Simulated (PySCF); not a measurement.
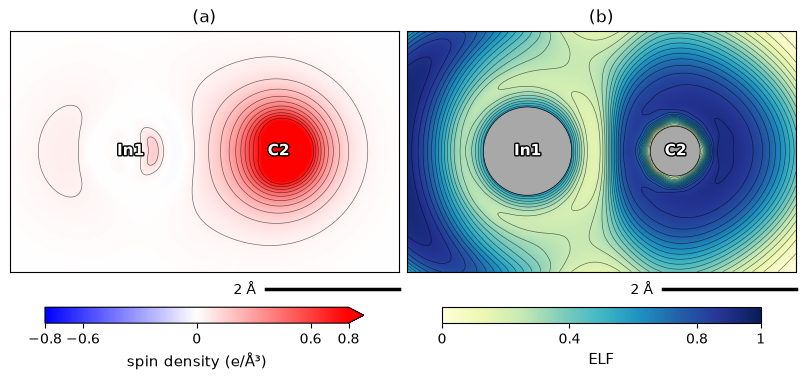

Figure 1: InC (quartet). (a) spin density; (b) electron localisation function on a plane that holds the molecular axis. Grey discs cover the atomic cores in the ELF map.

Core potentials replace the inner electrons of In.

The calculation used PBE0/aug-cc-pVDZ(-PP), non-relativistic Hamiltonian with scalar-relativistic core potentials where named, at a bond length of 2.231 Å (PySCF 2.14.0).

```yaml
atoms:
  - { symbol: In, position_ang: [0.0000, 0.0000, -0.2110] }
  - { symbol: C, position_ang: [0.0000, 0.0000, 2.0200] }
```

> Describe what can be read from this map.

- The plane passes through In and C nuclei.
- C–In (2.23 Å): the ELF peaks at about 0.85 in the valence shell of C, 0.7 Å from its nucleus, and drops to about 0.15 between the two atoms.
- The ELF also peaks beside C2, away from the bonds: non-bonding electrons, paired or unpaired.
- The unpaired spin (3 electrons) lies mostly on C2 (about 2.3) and In1 (about 0.7), in electrons by Hirshfeld's partition.
